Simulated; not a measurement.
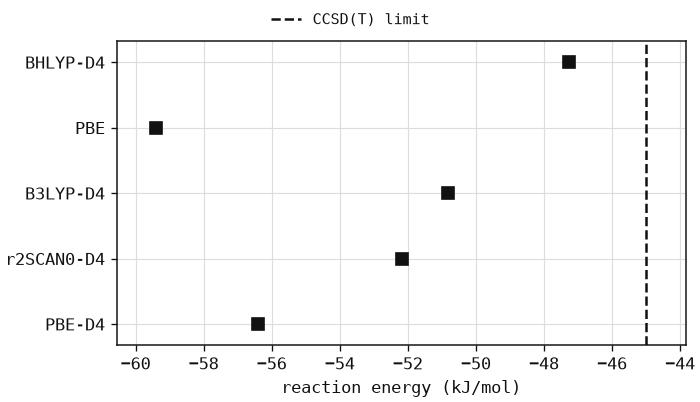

Electronic reaction energy of C₄H₁₀O (CCCCO) + BH₃ (B) → C₂H₇BO (BCCO) + C₂H₆ (CC) (SMILES in brackets) at several levels (functionals in def2-TZVPP unless a basis is named), isolated molecules at PBE0-D4 triple-zeta geometries, minima by their frequencies, no zero-point or thermal terms. The line is frozen-core CCSD(T) at the basis limit (MP2 extrapolated from triple and quadruple zeta, plus CCSD(T) less MP2 in a smaller set). No dispersion term is added to PBE.

Which level comes closest to the line (CCSD(T) limit), and which misses most?

Closest BHLYP-D4 (−47.3 kJ/mol), against −45.0 kJ/mol; farthest PBE (−59.4 kJ/mol).

Give the values.

| level | kJ/mol | less CCSD(T) limit |
| --- | --- | --- |
| BHLYP-D4 | −47.3 | −2.3 |
| PBE | −59.4 | −14.4 |
| B3LYP-D4 | −50.8 | −5.8 |
| r2SCAN0-D4 | −52.2 | −7.2 |
| PBE-D4 | −56.4 | −11.4 |
| CCSD(T) limit | −45.0 | 0.0 |

Note: one conformer of each flexible molecule.
